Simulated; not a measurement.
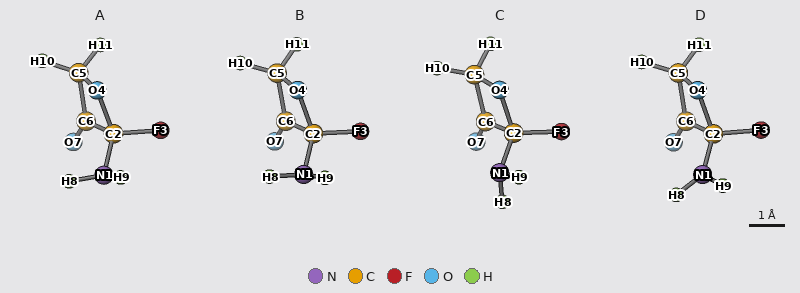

4 geometries from a converged minimum-energy path of C₃H₄FNO₂, shuffled. A ball-and-stick model, seen from a free direction.

Theory: RKS B3LYP-D4/def2-SVP. Settings: 5 movable images; climbing image; force threshold 0.03 eV/Å; iteration limit 60; starting path by image-dependent pair potential.

One of them is the converged climbing image. Which?

D. In order along the path, whose images run from 0 to 6: C (image 1, +0.017 eV), D (image 3, +0.150 eV), A (image 5, +0.051 eV), B (image 6, +0.043 eV). The motion is an umbrella inversion at N1. No bond forms or breaks between the ends. Among the angles between lasting bonds that change up to the highest image: H8–N1–H9 109.6° → 119.3°, C2–N1–H8 111.2° → 120.2°.

Cost: 3 min on 2 threads of Intel(R) Xeon(R) Platinum 8488C (Sapphire Rapids), with other jobs on the host, peak memory 0.31 GiB.
